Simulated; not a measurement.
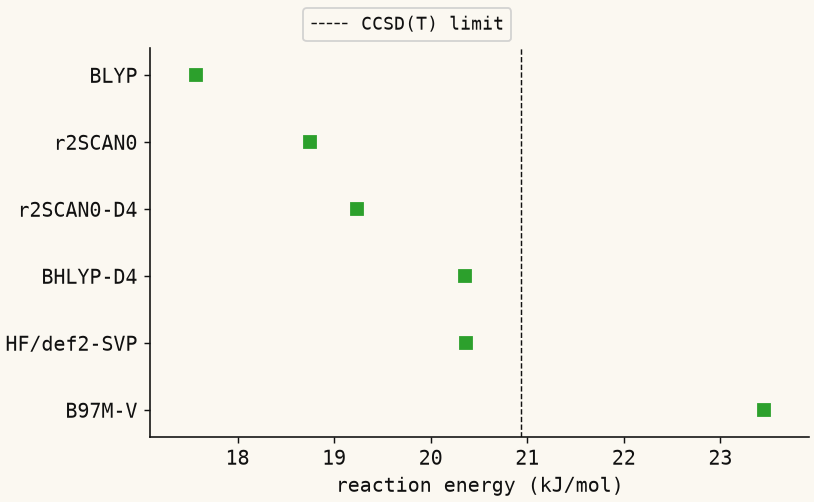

Electronic reaction energy of CH₃BF₂O (COB(F)F) + NH₃ (N) → BNH₂F₂ (NB(F)F) + CH₄O (CO) (SMILES in brackets) at several levels (functionals in def2-TZVPP unless a basis is named), isolated molecules at PBE0-D4 triple-zeta geometries, minima by their frequencies, no zero-point or thermal terms. The line is frozen-core CCSD(T) at the basis limit (MP2 extrapolated from triple and quadruple zeta, plus CCSD(T) less MP2 in a smaller set). No dispersion term is added to BLYP and r2SCAN0. The distance of HF/def2-SVP to the limit includes basis error.

Q: Which level comes closest to the line (CCSD(T) limit), and which misses most?

A: Closest HF/def2-SVP (20.4 kJ/mol) and BHLYP-D4 (20.4 kJ/mol), against 20.9 kJ/mol; farthest BLYP (17.6 kJ/mol).

Q: Give the values.

A:
| level | kJ/mol | less CCSD(T) limit |
| --- | --- | --- |
| BLYP | 17.6 | −3.4 |
| r2SCAN0 | 18.7 | −2.2 |
| r2SCAN0-D4 | 19.2 | −1.7 |
| BHLYP-D4 | 20.4 | −0.6 |
| HF/def2-SVP | 20.4 | −0.6 |
| B97M-V | 23.4 | 2.5 |
| CCSD(T) limit | 20.9 | 0.0 |

Caveats: one conformer of each flexible molecule.
